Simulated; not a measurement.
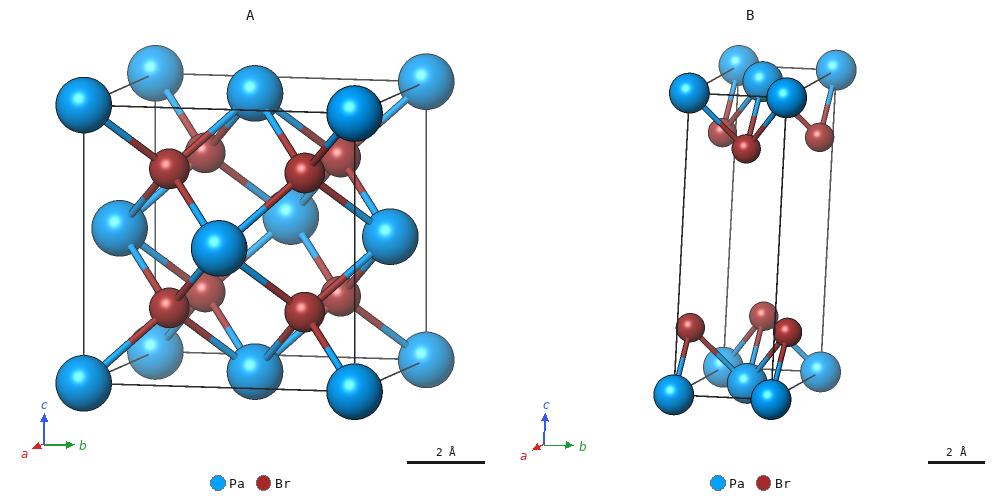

Two structures of PaBr2, each relaxed to rest (conventional cells in solid outline, small ones repeated, not to one scale). Method: DFT PBE+U, scalar-relativistic, plane waves, PAW, with collinear spins.

**Identify the two structures.**

A: fluorite (CaF₂ type), Fm-3m. B: 6 atoms a cell on a base-centred monoclinic lattice, C2/m.

**Which has the lower energy, and by how much?**

B is lower, by 316 meV/atom at this level of theory (energies at zero smearing). Volumes: A 32.8, B 42.0 Å³/atom.

One or both may be structure types tried for this composition rather than known phases.

Of two timed runs behind this, the shorter needed 10 s of wall time and the longer 7.2 min, on 2 threads of Intel Xeon Platinum 8259CL (Skylake/Cascade Lake), where recorded. Some shared hosts; development build.
